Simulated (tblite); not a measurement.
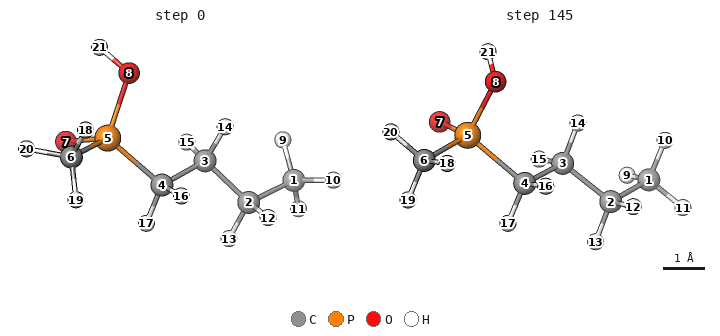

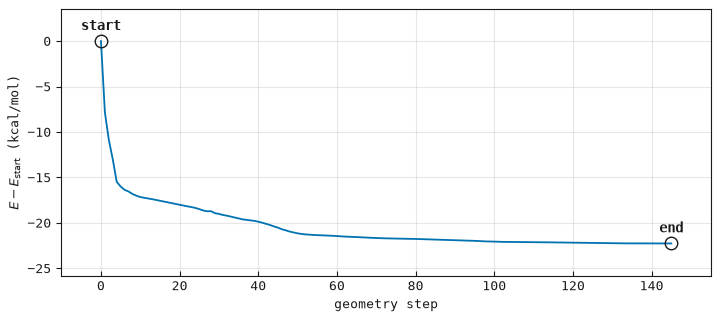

First and last geometry of a relaxation of C5H13O2P, with the history of the run. The picture is a ball-and-stick view, seen at a tilt.

Method: GFN2-xTB geometry optimisation, gas phase (tblite). 

Q: What do the curves and the structures tell?

A: It converged. The atom that moves furthest after the best rigid fit is H10 (1.26 Å). Largest moves by element: H 1.26 Å, O 0.61 Å, C 0.25 Å, P 0.07 Å. Among the contacts that change: P5–O8 1.688 → 1.618 Å, P5–O7 1.524 → 1.468 Å, C1–H11 1.125 → 1.087 Å, C4–P5 1.802 → 1.837 Å. Among the angles between lasting bonds that change: C6–P5–O7 105.5° → 115.7°, C4–P5–O8 113.3° → 103.5°, C4–P5–O7 107.7° → 115.7°. Among other motions, groups turn about C1–C2 by about 55°, P5–O8 by about 35°, P5–C6 by about 30°. Over 145 geometry steps the energy falls by 22.3 kcal/mol.
